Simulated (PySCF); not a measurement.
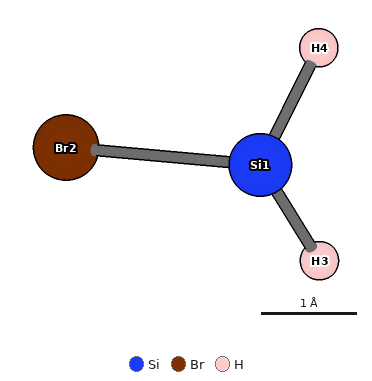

The structure (ball-and-stick view, seen at a tilt; atoms are numbered from 1 in the order of the input). Bond lengths as drawn: Br–Si 2.43 Å and H–Si 1.50 Å.

Run report: SiH2Br (charge −1), NMR shielding calculation

- system: SiH2Br, charge −1
- method: GIAO BLYP/pcSseg-2 NMR shielding, non-relativistic, gas phase (PySCF 2.14.0)

The geometry comes from this level: GFN2-xTB. Figures and captions count atoms from 1; the log counts them from 0 in places.

**Input file**
```
{"job": {"kind": "nmr", "xc": "BLYP", "basis": "pcSseg-2", "pop": false}, "charge": -1, "multiplicity": 1}
Si    -0.350108     0.006943     0.637157
Br     1.931596    -0.053632    -0.184010
H     -0.752172     1.157810    -0.230488
H     -0.819083    -1.106347    -0.245513
```

The first line tells a small driver script what to run in PySCF; the rest is the geometry in Å.

Machine: 1 CPU thread, shared host.

Launched with:
```bash
OMP_NUM_THREADS=1 python <driver script> task.json out
```

**Output**
```
coarse grid: 18688 points
cycle   1  E = -2864.9524088252  dE = -1.389e+00  |g| = 1.092e+00  |ddm| = 1.557e+00
cycle   2  E = -2864.9652439009  dE = -1.284e-02  |g| = 7.195e-01  |ddm| = 1.055e+00
cycle   3  E = -2864.9942593431  dE = -2.902e-02  |g| = 1.594e-01  |ddm| = 5.399e-01
cycle   4  E = -2864.9972321881  dE = -2.973e-03  |g| = 6.690e-02  |ddm| = 1.924e-01
cycle   5  E = -2864.9986307184  dE = -1.399e-03  |g| = 9.076e-03  |ddm| = 8.132e-02
cycle   6  E = -2864.9986582700  dE = -2.755e-05  |g| = 2.509e-03  |ddm| = 1.471e-02
cycle   7  E = -2864.9986600128  dE = -1.743e-06  |g| = 3.668e-04  |ddm| = 3.784e-03
final grid: 35744 points
cycle   8  E = -2864.9986383083  dE = -1.313e-08  |g| = 4.955e-04  |ddm| = 1.187e-03
cycle   9  E = -2864.9986382492  dE =  5.906e-08  |g| = 7.353e-04  |ddm| = 1.346e-03
cycle  10  E = -2864.9986383680  dE = -1.188e-07  |g| = 4.007e-05  |ddm| = 7.775e-04
cycle  11  E = -2864.9986383684  dE = -4.675e-10  |g| = 7.855e-06  |ddm| = 5.878e-05
```

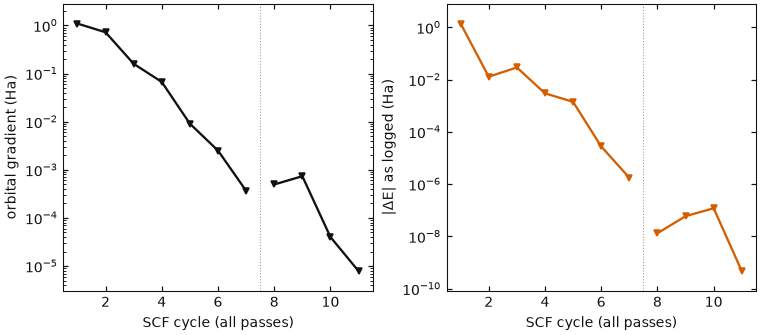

Convergence of the self-consistent field: orbital gradient and size of the energy change against the SCF cycle. The dotted line marks the change from a coarse to the final integration grid. The first 7 cycles use a coarse grid, the final grid takes over at cycle 8, and the field converges after 11 cycles in all.

```
converged SCF energy = -2864.9986383684

GIAO shielding tensors (ppm)
atom      isotropic    diamagn.    paramagn.     s11        s22        s33       span
  0 Si     305.737     876.384    -570.647     43.855    358.300    515.057    471.203
  1 Br    3007.543    3126.179    -118.636   2747.320   2997.788   3277.521    530.201
  2 H       25.858      30.074      -4.216     19.690     25.257     32.627     12.937
  3 H       25.860      30.076      -4.217     19.691     25.267     32.621     12.930
```

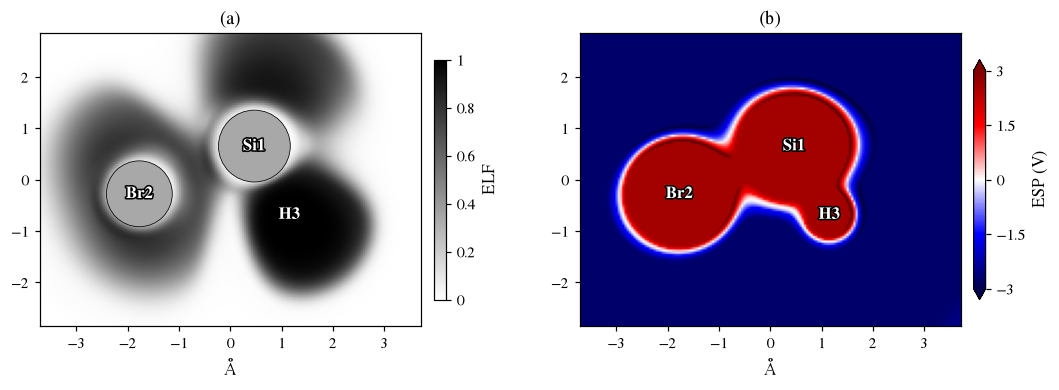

(a) electron localisation function; (b) molecular electrostatic potential on the plane of atoms Br2, Si1 and H3. Grey discs, where drawn, cover atomic cores. Si–Br (2.43 Å): the ELF peaks at about 0.80 between the atoms (a polar covalent bond). Si–H (1.50 Å): the ELF climbs to about 1 towards the hydrogen, as it does in any bond to H.

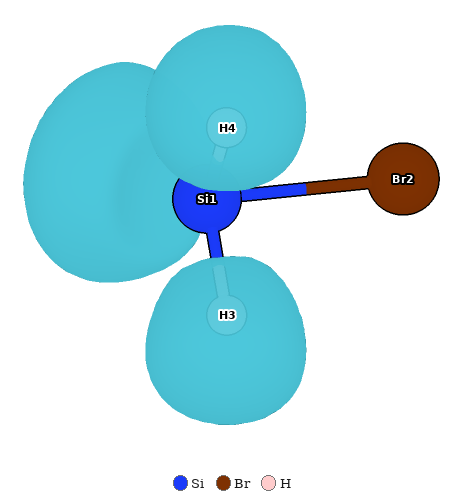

Isosurface of the electron localisation function at 0.9 (cyan), seen at an oblique angle. Core shells and regions of very low density are left out. Values along the shortest contacts: Si–H (1.50 Å): the ELF climbs to about 1 towards the hydrogen.

**Key numbers**

```tsv
quantity	value
outcome	converged
total energy	−2864.998638 hartree
HOMO	0.73 eV
LUMO	3.70 eV
isotropic shielding, Si	305.7 ppm
isotropic shielding, Br	3007.5 ppm
isotropic shielding, H	25.9 ppm
wall time	14 s
peak memory	0.51 GiB
```

**Notes**

Settings chosen away from the usual ones: BLYP/pcSseg-2. Spin–orbit coupling is left out, which matters for the heavy atoms. The highest filled orbital lies above zero: either the extra electron isn't bound at this level, or the self-interaction error of the functional lifts the level.

Hardware: one thread of Arm Neoverse N1. The machine was shared with other jobs.
